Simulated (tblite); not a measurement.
# Geometry relaxation, with input and output: C6H13Si (part 1 of 2)

C6H13Si, multiplicity 2, computed with GFN2-xTB geometry optimisation, gas phase (tblite 0.8.0).

It belongs to a series of runs on one base structure; here: H added to sp C.

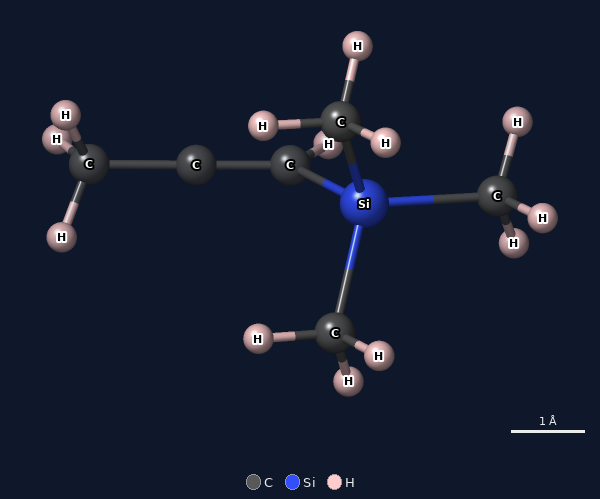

**Figure 1.** The structure as given in the input (ball-and-stick view, seen at a tilt).

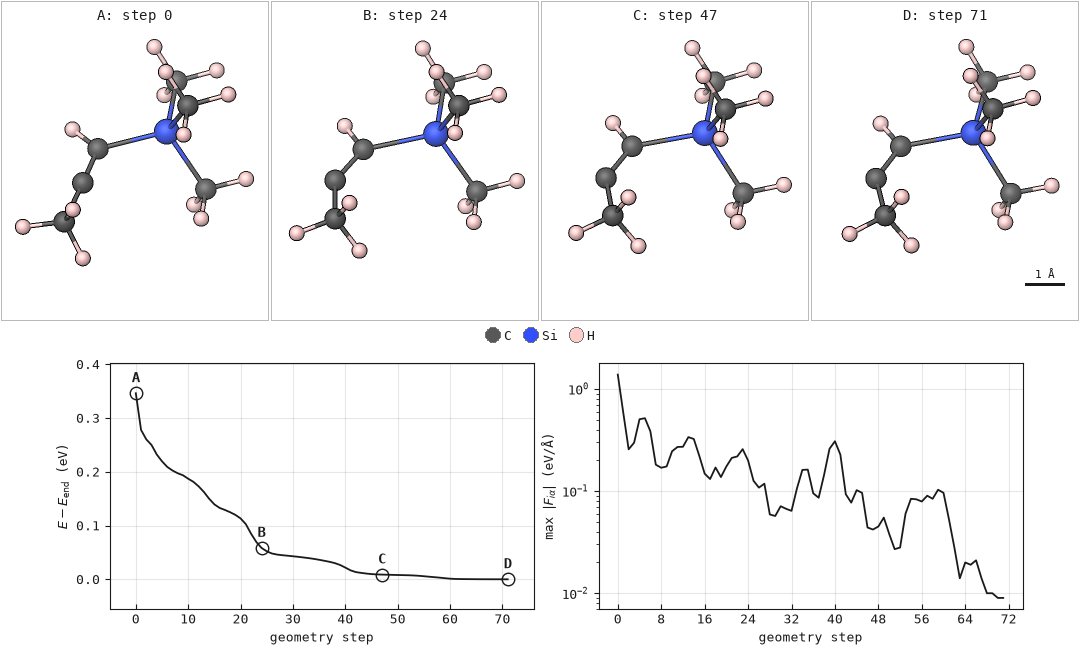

**Figure 2.** Frames of the relaxation (ball-and-stick view, seen at a tilt) above the curves, on which the letters mark them (steps are counted from 0).

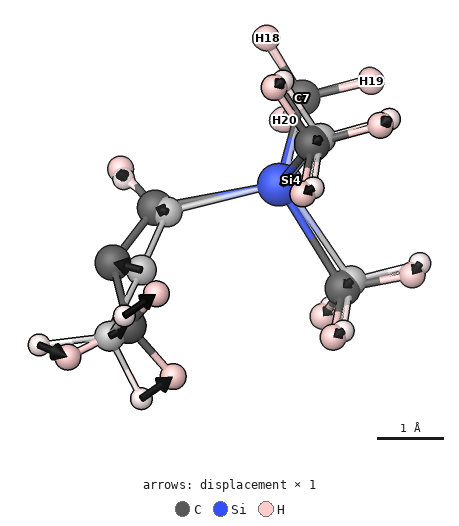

**Figure 3.** Start (faint) and end (solid) with the displacements as black arrows, at true length (ball-and-stick view, seen at a tilt). The two geometries are laid on each other by the best rigid fit. The largest moves after the best rigid fit, 0.64 Å, are those of H9 and H10. Largest moves by element: H 0.64 Å, C 0.50 Å, Si 0.09 Å. Distances before and after: C3–Si4 1.857 → 1.935 Å, Si4–C5 1.865 → 1.909 Å, Si4–C6 1.878 → 1.909 Å, C5–H13 1.097 → 1.087 Å. Among the angles that change: C1–C2–C3 178.4° → 140.0°, C2–C3–Si4 119.2° → 126.6°, Si4–C3–H11 117.7° → 113.4°. The energy falls by 0.346 eV in 71 geometry steps. The largest force component goes from 1.4 to 0.009 eV/Å. (Atoms are counted from 1 in the order of the input.)

The input and output of the run follow.

### Input file
```
{"job": {"kind": "relax", "xc": "GFN2-xTB", "basis": "xTB"}, "charge": 0, "multiplicity": 2}
C      3.256400    -0.050700    -0.191700
C      1.926200    -0.244100     0.408500
C      0.773000    -0.430600     0.962800
Si    -0.766200    -0.021400     0.008500
C     -0.784900     1.787900    -0.443100
C     -0.858900    -1.069500    -1.546600
C     -2.269400    -0.395900     1.077000
H      4.050200    -0.328200     0.507400
H      3.357300    -0.655800    -1.095300
H      3.388600     1.000500    -0.459200
H      0.656000    -0.811800     1.965500
H     -0.738700     2.416400     0.444400
H     -1.706000     2.038500    -0.983400
H      0.072700     2.034600    -1.093700
H     -0.849900    -2.126700    -1.297900
H     -0.005200    -0.859600    -2.186700
H     -1.770600    -0.848200    -2.095300
H     -2.254900     0.194800     1.995900
H     -3.191500    -0.165200     0.542800
H     -2.289200    -1.454300     1.368400
```

The first line tells a small driver script what to run in tblite; the rest is the geometry in Å.

Run as:
```bash
OMP_NUM_THREADS=1 python <driver script> task.json out
```

### Log
```
step      E/eV     max force
  0    -572.88027    1.380
  1    -572.94851    0.590
  2    -572.96612    0.265
  3    -572.97651    0.306
  4    -572.99424    0.509
  5    -573.00691    0.725
  6    -573.01731    0.389
  7    -573.02401    0.202
  8    -573.02915    0.187
  9    -573.03289    0.178
 10    -573.03930    0.245
 11    -573.04511    0.278
 12    -573.05357    0.278
 13    -573.06399    0.364
 14    -573.07657    0.343
 15    -573.08703    0.234
 16    -573.09359    0.169
 17    -573.09737    0.145
 18    -573.10159    0.220
 19    -573.10652    0.203
 20    -573.11314    0.216
 21    -573.12376    0.280
 22    -573.14151    0.283
 23    -573.15690    0.266
 24    -573.16805    0.201
 25    -573.17432    0.139
 26    -573.17848    0.113
 27    -573.18046    0.134
 28    -573.18160    0.077
 29    -573.18254    0.068
 30    -573.18358    0.075
 31    -573.18459    0.077
 32    -573.18576    0.076
 33    -573.18701    0.107
 34    -573.18844    0.163
 35    -573.19012    0.166
 36    -573.19197    0.102
 37    -573.19391    0.099
 38    -573.19630    0.154
 39    -573.19977    0.268
 40    -573.20464    0.316
 41    -573.20978    0.235
 42    -573.21297    0.105
 43    -573.21448    0.088
 44    -573.21571    0.108
 45    -573.21673    0.102
 46    -573.21731    0.054
 47    -573.21764    0.046
 48    -573.21791    0.052
 49    -573.21818    0.059
 50    -573.21843    0.041
 51    -573.21864    0.034
 52    -573.21887    0.034
 53    -573.21925    0.067
 54    -573.21986    0.095
 55    -573.22071    0.099
 56    -573.22161    0.084
 57    -573.22244    0.093
 58    -573.22332    0.087
 59    -573.22434    0.106
 60    -573.22526    0.099
 61    -573.22575    0.055
 62    -573.22596    0.029
 63    -573.22607    0.019
 64    -573.22615    0.025
 65    -573.22623    0.019
 66    -573.22629    0.021
 67    -573.22632    0.015
 68    -573.22634    0.012
 69    -573.22637    0.013
 70    -573.22641    0.011
 71    -573.22643    0.010
```

### Trajectory as extended XYZ (Å, eV, eV/Å), 24 of the 72 frames kept, from step=0 to step=71
```
20
Properties=species:S:1:pos:R:3:forces:R:3 step=0 energy=-572.88027
C     3.2564   -0.0507   -0.1917   -0.9940  -0.0410   0.3830
C     1.9262   -0.2441    0.4085    0.8040   0.0060  -0.2030
C     0.7730   -0.4306    0.9628    1.3770   0.0080  -0.0870
Si   -0.7662   -0.0214    0.0085   -0.7450  -0.1800  -0.0700
C    -0.7849    1.7879   -0.4431    0.1250   0.9040  -0.5890
C    -0.8589   -1.0695   -1.5466    0.0500  -0.1800  -0.3520
C    -2.2694   -0.3959    1.0770   -0.4020  -0.2780   0.4870
H     4.0502   -0.3282    0.5074    0.1000  -0.0380   0.0200
H     3.3573   -0.6558   -1.0953   -0.0350   0.0030   0.0690
H     3.3886    1.0005   -0.4592   -0.0140  -0.0440   0.0130
H     0.6560   -0.8118    1.9655    0.0020  -0.1560   0.4070
H    -0.7387    2.4164    0.4444    0.0440   0.0310  -0.1670
H    -1.7060    2.0385   -0.9834    0.3340   0.0400   0.1210
H     0.0727    2.0346   -1.0937   -0.4830   0.0090   0.3590
H    -0.8499   -2.1267   -1.2979   -0.0130   0.0060  -0.1450
H    -0.0052   -0.8596   -2.1867   -0.1170  -0.1170  -0.0650
H    -1.7706   -0.8482   -2.0953    0.0880  -0.1110  -0.0920
H    -2.2549    0.1948    1.9959   -0.0860  -0.1250  -0.1640
H    -3.1915   -0.1652    0.5428    0.0790  -0.1070   0.1750
H    -2.2892   -1.4543    1.3684   -0.1140   0.3710  -0.1010
20
Properties=species:S:1:pos:R:3:forces:R:3 step=3 energy=-572.97651
C     3.2412   -0.0506   -0.1846    0.2970   0.0250  -0.0690
C     1.9547   -0.2470    0.4077   -0.0130  -0.0970   0.2190
C     0.8158   -0.4321    0.9648   -0.0830  -0.0070   0.0340
Si   -0.7875   -0.0235    0.0092    0.1140   0.0020   0.0500
C    -0.7851    1.8111   -0.4546   -0.0500  -0.0890   0.0670
C    -0.8590   -1.0767   -1.5590   -0.0170   0.0040   0.0060
C    -2.2856   -0.4024    1.0928   -0.0080   0.0240   0.0000
H     4.0519   -0.3287    0.5050    0.0830  -0.0010  -0.0220
H     3.3534   -0.6542   -1.0885   -0.0320  -0.0270  -0.0030
H     3.3861    0.9968   -0.4575   -0.0170   0.0450  -0.0010
H     0.6615   -0.8164    1.9774    0.1520  -0.0010  -0.0080
H    -0.7357    2.4230    0.4368    0.0260   0.1660  -0.0160
H    -1.6976    2.0479   -0.9846   -0.0490   0.2020  -0.1080
H     0.0611    2.0417   -1.0863    0.0420   0.1400  -0.0570
H    -0.8506   -2.1301   -1.3073   -0.0070  -0.0860  -0.1230
H    -0.0079   -0.8658   -2.1942   -0.0010  -0.0680  -0.1110
H    -1.7684   -0.8555   -2.1048   -0.0110  -0.0980  -0.1680
H    -2.2613    0.1918    1.9957   -0.1080   0.0240   0.1450
H    -3.1941   -0.1711    0.5522   -0.1860  -0.0450   0.0810
H    -2.2979   -1.4476    1.3683   -0.1320  -0.1110   0.0870
20
Properties=species:S:1:pos:R:3:forces:R:3 step=6 energy=-573.01731
C     3.2676   -0.0475   -0.1860   -0.1840  -0.0560   0.0800
C     1.9952   -0.2669    0.4455    0.1180  -0.0230   0.1860
C     0.8436   -0.4357    0.9749   -0.3840   0.0260  -0.0530
Si   -0.7933   -0.0249    0.0166    0.0520  -0.0160  -0.0920
C    -0.7940    1.8251   -0.4564    0.0390   0.0360  -0.0360
C    -0.8626   -1.0857   -1.5738   -0.0030   0.0060   0.0120
C    -2.3071   -0.4061    1.1113    0.0590  -0.0100  -0.0580
H     4.0737   -0.3292    0.4980    0.2570   0.0370  -0.0450
H     3.3447   -0.6578   -1.0833    0.0810  -0.0440  -0.1290
H     3.3814    1.0017   -0.4561    0.0660   0.0640  -0.0260
H     0.6953   -0.8217    1.9887    0.0240   0.0190  -0.0680
H    -0.7287    2.4590    0.4233   -0.0630  -0.0080  -0.0120
H    -1.6947    2.0945   -1.0036    0.0310   0.0040   0.0640
H     0.0545    2.0738   -1.0876   -0.0020  -0.0560  -0.0020
H    -0.8527   -2.1476   -1.3407   -0.0020   0.0460  -0.0170
H    -0.0125   -0.8854   -2.2214   -0.0400   0.0010   0.0580
H    -1.7659   -0.8819   -2.1448    0.0430  -0.0130   0.0230
H    -2.2891    0.1902    2.0197   -0.0590  -0.0850  -0.0180
H    -3.2286   -0.1860    0.5797   -0.0140   0.0170   0.0610
H    -2.3320   -1.4572    1.3845   -0.0190   0.0520   0.0730
20
Properties=species:S:1:pos:R:3:forces:R:3 step=9 energy=-573.03289
C     3.2648   -0.0511   -0.1817    0.0440  -0.0010  -0.0060
C     2.0049   -0.2763    0.4796    0.1050  -0.0430   0.1290
C     0.8266   -0.4329    0.9678    0.1740   0.0030  -0.0270
Si   -0.7934   -0.0244    0.0095   -0.1450   0.0520  -0.0310
C    -0.7930    1.8295   -0.4585    0.0010   0.0070  -0.0020
C    -0.8639   -1.0871   -1.5761   -0.0070  -0.0100  -0.0250
C    -2.3072   -0.4074    1.1099   -0.0340  -0.0070   0.0120
H     4.0997   -0.3237    0.4868   -0.0170   0.0650  -0.1650
H     3.3492   -0.6599   -1.0897   -0.0340   0.0660   0.1020
H     3.3852    1.0038   -0.4568   -0.0400  -0.1220   0.0360
H     0.7020   -0.8206    1.9837   -0.1570   0.0260  -0.0590
H    -0.7332    2.4661    0.4196   -0.0170  -0.0350   0.0120
H    -1.6922    2.1054   -1.0024   -0.0100  -0.0220   0.0110
H     0.0548    2.0759   -1.0894    0.0320  -0.0340  -0.0150
H    -0.8533   -2.1484   -1.3490    0.0010  -0.0130   0.0400
H    -0.0156   -0.8889   -2.2227    0.0410   0.0320   0.0120
H    -1.7626   -0.8884   -2.1521   -0.0320   0.0270   0.0070
H    -2.3002    0.1819    2.0230    0.0280  -0.0150  -0.0260
H    -3.2370   -0.1877    0.5914    0.0290   0.0120  -0.0070
H    -2.3409   -1.4551    1.3951    0.0350   0.0110   0.0010
20
Properties=species:S:1:pos:R:3:forces:R:3 step=12 energy=-573.05357
C     3.2683   -0.0566   -0.1746    0.1050   0.0430  -0.0310
C     2.0510   -0.3023    0.5614    0.0580  -0.0910   0.0800
C     0.8322   -0.4278    0.9526    0.1200   0.0060   0.0100
Si   -0.8153   -0.0165   -0.0053    0.2390  -0.0680   0.0940
C    -0.7922    1.8392   -0.4637   -0.0530  -0.0610   0.0130
C    -0.8677   -1.0912   -1.5853   -0.0140   0.0300   0.0140
C    -2.3151   -0.4112    1.1120    0.0060   0.0210   0.0230
H     4.1426   -0.3041    0.4389    0.0520  -0.0580   0.0690
H     3.3460   -0.6540   -1.0833   -0.1780  -0.1010  -0.0650
H     3.3806    0.9901   -0.4521   -0.1520   0.1900  -0.0340
H     0.6779   -0.8134    1.9640   -0.2710   0.0330  -0.0530
H    -0.7420    2.4721    0.4164    0.0700  -0.0250   0.0370
H    -1.6907    2.1214   -1.0010   -0.0530   0.0060  -0.0950
H     0.0601    2.0737   -1.0940   -0.0110   0.0030   0.0260
H    -0.8543   -2.1524   -1.3553   -0.0010   0.0170   0.0450
H    -0.0130   -0.8890   -2.2231    0.0080   0.0230   0.0100
H    -1.7639   -0.8951   -2.1654   -0.0320   0.0100  -0.0330
H    -2.3120    0.1686    2.0266    0.1030   0.1420   0.0720
H    -3.2489   -0.1886    0.6081   -0.0580  -0.0080  -0.0970
H    -2.3488   -1.4523    1.4117    0.0620  -0.1110  -0.0850
20
Properties=species:S:1:pos:R:3:forces:R:3 step=15 energy=-573.08703
C     3.2788   -0.0557   -0.1717   -0.1100   0.0080   0.0190
C     2.1056   -0.3354    0.6386    0.0250  -0.0380   0.0380
C     0.8594   -0.4232    0.9416   -0.2220  -0.0190   0.0710
Si   -0.8092   -0.0159   -0.0086    0.1880  -0.0510   0.0030
C    -0.7971    1.8370   -0.4668   -0.0090  -0.0220   0.0000
C    -0.8721   -1.0887   -1.5892    0.0170   0.0390   0.0620
C    -2.3169   -0.4111    1.1143    0.1570   0.0280  -0.0450
H     4.1805   -0.2911    0.3973    0.1240  -0.0360   0.0780
H     3.3126   -0.6577   -1.0796   -0.1530  -0.0650  -0.0750
H     3.3485    0.9954   -0.4503   -0.1390   0.1180  -0.0230
H     0.5955   -0.7988    1.9319    0.0280  -0.0050   0.0220
H    -0.7412    2.4605    0.4219    0.0410  -0.0080  -0.0580
H    -1.6966    2.1215   -1.0080    0.0680  -0.0060  -0.0160
H     0.0641    2.0621   -1.0929   -0.1080   0.0490   0.0570
H    -0.8550   -2.1482   -1.3430   -0.0120   0.0740  -0.0580
H    -0.0071   -0.8790   -2.2144   -0.1020  -0.0500  -0.0110
H    -1.7710   -0.8910   -2.1702    0.0950  -0.0370   0.0150
H    -2.2968    0.1770    2.0293    0.0130  -0.0040  -0.0650
H    -3.2526   -0.1873    0.6019    0.1140  -0.0590   0.0610
H    -2.3348   -1.4598    1.4067   -0.0110   0.0840  -0.0760
20
Properties=species:S:1:pos:R:3:forces:R:3 step=19 energy=-573.10652
C     3.2647   -0.0547   -0.1680   -0.0670  -0.0100  -0.0110
C     2.1032   -0.3473    0.6584    0.0780  -0.0080   0.0860
C     0.8513   -0.4258    0.9494    0.0080  -0.0490   0.1160
Si   -0.7803   -0.0180   -0.0085   -0.0550   0.0570  -0.0440
C    -0.7982    1.8268   -0.4645    0.0470   0.0660  -0.0170
C    -0.8683   -1.0809   -1.5790    0.0260  -0.0570  -0.0940
C    -2.2837   -0.4043    1.1030   -0.0310  -0.0200   0.0220
H     4.1843   -0.2897    0.3911   -0.1370   0.0670  -0.1340
H     3.2701   -0.6620   -1.0805   -0.0560   0.0630   0.0870
H     3.3081    1.0044   -0.4503   -0.0690  -0.1300   0.0480
H     0.5703   -0.7983    1.9348    0.0790  -0.0340   0.0730
H    -0.7339    2.4504    0.4193   -0.0350   0.0550   0.0540
H    -1.6911    2.1086   -1.0114   -0.0650  -0.0070   0.0050
H     0.0532    2.0662   -1.0875    0.1100   0.0600  -0.0970
H    -0.8566   -2.1374   -1.3408    0.0080  -0.0960   0.0150
H    -0.0162   -0.8809   -2.2158    0.0920  -0.0070  -0.0940
H    -1.7619   -0.8874   -2.1610   -0.0820   0.0450  -0.0090
H    -2.2783    0.1834    2.0146    0.0660   0.0240   0.0470
H    -3.2213   -0.1926    0.5990   -0.0020   0.0680  -0.1020
H    -2.3205   -1.4499    1.3861    0.0870  -0.0880   0.0460
20
Properties=species:S:1:pos:R:3:forces:R:3 step=22 energy=-573.14151
C     3.2203   -0.0608   -0.1497   -0.1150  -0.0070  -0.0050
C     2.1328   -0.3881    0.7610   -0.0330   0.0350  -0.0090
C     0.8667   -0.4420    0.9889   -0.1890  -0.0240   0.1080
Si   -0.7452   -0.0078   -0.0240    0.2180  -0.1220  -0.0030
C    -0.7895    1.8375   -0.4708    0.0970   0.1140  -0.0910
C    -0.8562   -1.0844   -1.5914    0.0200  -0.0360  -0.1140
C    -2.2338   -0.3996    1.0930   -0.1660  -0.0540   0.0360
H     4.1831   -0.2611    0.3209    0.0840  -0.0210   0.0430
H     3.1627   -0.6553   -1.0570   -0.0390  -0.1650  -0.1590
H     3.2024    0.9878   -0.4350   -0.0580   0.2120   0.0110
H     0.5460   -0.8073    1.9611   -0.0010  -0.0460   0.0950
H    -0.7297    2.4584    0.4165   -0.0710   0.0340   0.0200
H    -1.6882    2.1029   -1.0195   -0.0520  -0.0050   0.0720
H     0.0520    2.1014   -1.0992    0.1130   0.0300  -0.0700
H    -0.8592   -2.1432   -1.3504    0.0440   0.0100   0.0170
H    -0.0169   -0.8965   -2.2520    0.0670  -0.0330  -0.0130
H    -1.7579   -0.8830   -2.1618   -0.0570   0.0470   0.0360
H    -2.2401    0.1912    2.0009    0.1070   0.0100   0.1050
H    -3.1685   -0.1938    0.5895   -0.1440   0.1470  -0.1940
H    -2.2860   -1.4455    1.3674    0.1750  -0.1260   0.1150
20
Properties=species:S:1:pos:R:3:forces:R:3 step=25 energy=-573.17432
C     3.1505   -0.0651   -0.1382   -0.0210   0.0560  -0.1260
C     2.1282   -0.4154    0.8364    0.0210   0.0010   0.0190
C     0.8583   -0.4658    1.0518   -0.0370  -0.0070   0.0310
Si   -0.6805   -0.0072   -0.0385   -0.0740  -0.0260   0.0260
C    -0.7654    1.8505   -0.4829    0.0590  -0.0840  -0.0070
C    -0.8356   -1.0876   -1.6091    0.0270   0.0560   0.0420
C    -2.1803   -0.3959    1.0761   -0.0360   0.0030  -0.0570
H     4.1532   -0.2359    0.2606   -0.0280  -0.0200   0.0030
H     3.0354   -0.6620   -1.0430    0.0240  -0.0850  -0.0630
H     3.0737    0.9865   -0.4149    0.0010   0.1110   0.0040
H     0.5269   -0.8284    2.0175   -0.0950  -0.0360   0.0920
H    -0.7307    2.4617    0.4166   -0.0120  -0.0090  -0.1090
H    -1.6886    2.0768   -1.0148    0.0890   0.0080   0.0760
H     0.0629    2.1442   -1.1200    0.0000   0.0400   0.0130
H    -0.8555   -2.1443   -1.3522    0.0560   0.0670  -0.0510
H    -0.0101   -0.9168   -2.2936   -0.0080  -0.0610   0.0050
H    -1.7576   -0.8634   -2.1421    0.0580  -0.0020   0.0280
H    -2.1726    0.2026    1.9845   -0.0040  -0.1160  -0.0400
H    -3.1026   -0.1758    0.5465   -0.0500   0.0220   0.0370
H    -2.2149   -1.4480    1.3480    0.0300   0.0800   0.0770
20
Properties=species:S:1:pos:R:3:forces:R:3 step=28 energy=-573.18160
C     3.1432   -0.0605   -0.1494   -0.0460   0.0030   0.0010
C     2.1189   -0.4104    0.8277    0.0250  -0.0100   0.0160
C     0.8516   -0.4690    1.0613    0.0060  -0.0150   0.0320
Si   -0.6822   -0.0105   -0.0353    0.0100   0.0150   0.0180
C    -0.7566    1.8443   -0.4844    0.0130   0.0000   0.0050
C    -0.8307   -1.0835   -1.6071    0.0250  -0.0020   0.0000
C    -2.1848   -0.3963    1.0706   -0.0060   0.0040   0.0050
H     4.1412   -0.2387    0.2642   -0.0520   0.0150  -0.0460
H     3.0379   -0.6702   -1.0507    0.0030   0.0590   0.0030
H     3.0734    0.9977   -0.4149    0.0000  -0.0390  -0.0430
H     0.5263   -0.8345    2.0322   -0.0410   0.0110  -0.0220
H    -0.7320    2.4623    0.4079    0.0480   0.0010   0.0120
H    -1.6816    2.0748   -1.0064    0.0170  -0.0170  -0.0300
H     0.0664    2.1502   -1.1215    0.0240  -0.0130  -0.0020
H    -0.8487   -2.1395   -1.3564    0.0270  -0.0150   0.0030
H    -0.0083   -0.9235   -2.2957    0.0310   0.0170  -0.0060
H    -1.7533   -0.8610   -2.1370    0.0210   0.0150  -0.0060
H    -2.1700    0.1928    1.9821   -0.0220   0.0090   0.0100
H    -3.1078   -0.1708    0.5451   -0.0420  -0.0330   0.0550
H    -2.2082   -1.4432    1.3564   -0.0400  -0.0050  -0.0050
```

Time and hardware: the GFN2-xTB geometry optimisation behind this (20 atoms in its input) took 0.33 s (wall time) on one thread of AMD EPYC 9R45, with a peak memory of 0.18 GiB. The host was shared with other jobs, which can slow a run.
